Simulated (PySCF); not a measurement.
# C6H16NPSi (SMILES CN=P1(C[SiH3])CCCC1): what the fields show

The calculation's input:

```
{"job": {"kind": "nmr", "xc": "PBE0", "basis": "pcSseg-1"}, "charge": 0, "multiplicity": 1}
C      0.854739     2.695032    -0.247552
N      1.195852     1.297189    -0.415596
P      0.244710     0.095742    -0.113421
C      1.125101    -1.408027    -0.594996
Si     2.778776    -1.516553     0.339428
C     -1.456589     0.015048    -0.894538
C     -2.399686    -0.510140     0.178148
C     -1.923054     0.082109     1.505407
C     -0.432319    -0.215097     1.609264
H     -0.038995     2.993679    -0.805868
H      1.697488     3.272723    -0.631678
H      0.706844     2.972684     0.801571
H      0.477208    -2.264048    -0.401253
H      1.300134    -1.341935    -1.668421
H      3.648520    -0.408759    -0.023528
H      2.517922    -1.543651     1.782698
H      3.383277    -2.798343    -0.047169
H     -1.444779    -0.596465    -1.798607
H     -1.725503     1.035215    -1.185040
H     -2.339968    -1.599346     0.228268
H     -3.436129    -0.236320    -0.027531
H     -2.478595    -0.331855     2.349066
H     -2.080672     1.163950     1.488738
H      0.075071     0.426640     2.331883
H     -0.260291    -1.255326     1.894356
```

Run with:

```sh
OMP_NUM_THREADS=1 python probes_run.py task.json out
```

Geometry: GFN2-xTB.

Theory: PBE0/pcSseg-1, SCF density, gas phase, non-relativistic (PySCF 2.14.0).

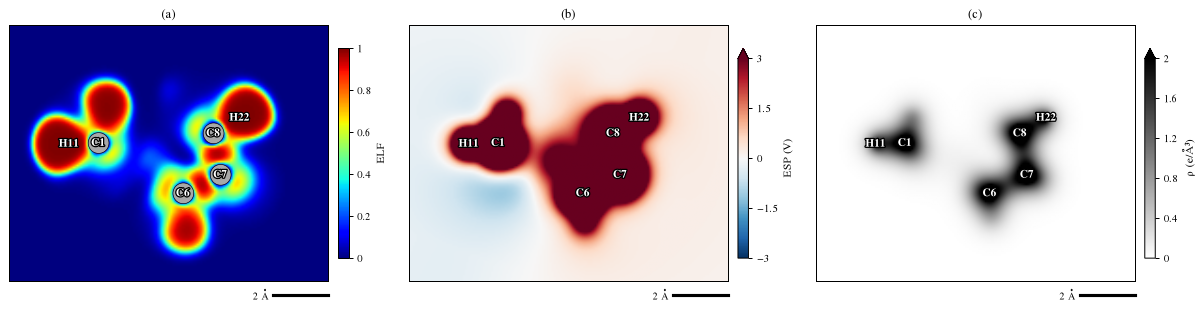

Figure 1. (a) ELF; (b) electrostatic potential; (c) total electron density on the plane of atoms C7, C8 and H22. Grey discs cover the atomic cores in the ELF map.

> What do the fields say about this system?

Atoms in the plane: C and H. C–C (1.52 Å): ρ is about 1.6 e/Å³ halfway; the ELF peaks at about 0.95 between the atoms; localised, covalent bonding. C–H (1.09 Å): the density is about 2 e/Å³ at the midpoint; the ELF climbs to about 1 towards the hydrogen, as it does in any bond to H: an ordinary covalent bond to hydrogen. In this plane, outside the dense part of the molecule, the potential is most negative (−1.1 V) near N2, which lies off the plane.

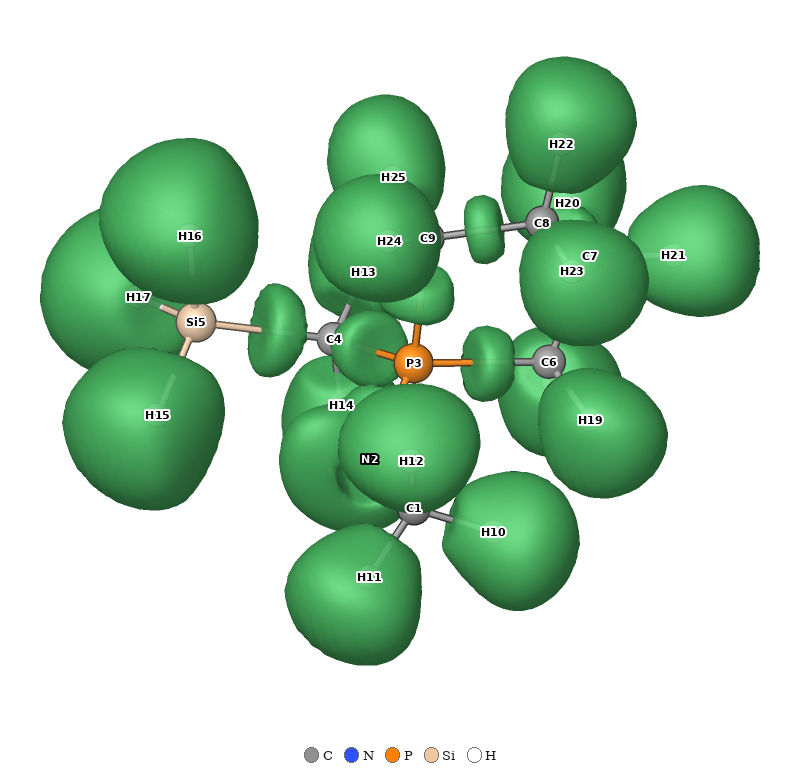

Figure 2. Isosurface of the ELF at 0.8 (green), seen at an oblique angle. Only the valence region is drawn (cores and ρ < 0.01 e/Å³ removed).

> Describe the localisation domains.

The ELF exceeds this value in three regions between bonded C–C atoms (shared pairs), one region between bonded C–N atoms (shared pairs), three regions between bonded C–P atoms (shared pairs), one region between bonded C–Si atoms (shared pairs), 16 regions around hydrogen nuclei and one region on N in which the atom's valence shell and bonds are merged.


C–N (1.45 Å): the ELF peaks at about 0.90 between the atoms (localised, covalent bonding).

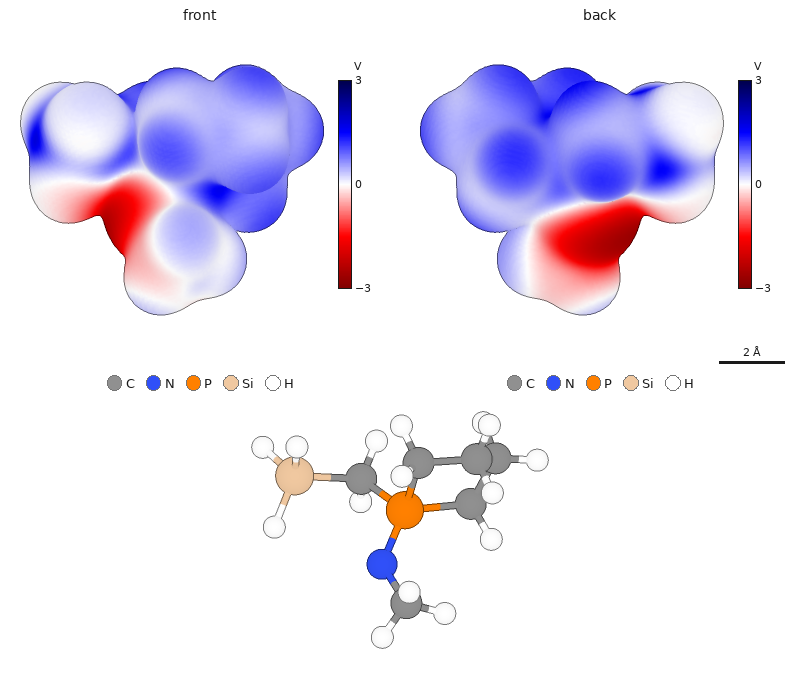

Figure 3. The electrostatic potential painted on the density surface at 0.004 e/bohr³, seen from the front and from behind; red is negative and blue positive. The bare structure is drawn below in the same view.

> Which sites attract a positive test charge, and which a negative one?

A positive charge is drawn to the negative regions and a negative charge to the positive ones. The most negative region (about −2.5 V) lies over N2, the most positive (about +1.5 V) over P3, Si5 and H13. N2 is a likely acceptor of a hydrogen bond.

> What dipole moment does the calculation give?

Its dipole moment is 3.21 D.

Timing: the PBE0/pcSseg-1 NMR shielding run behind this (25 atoms in its input) took 55 s of wall time on one thread of AMD EPYC 9R14, with a peak memory of 1.1 GiB. The host was shared with other jobs, which can slow a run.
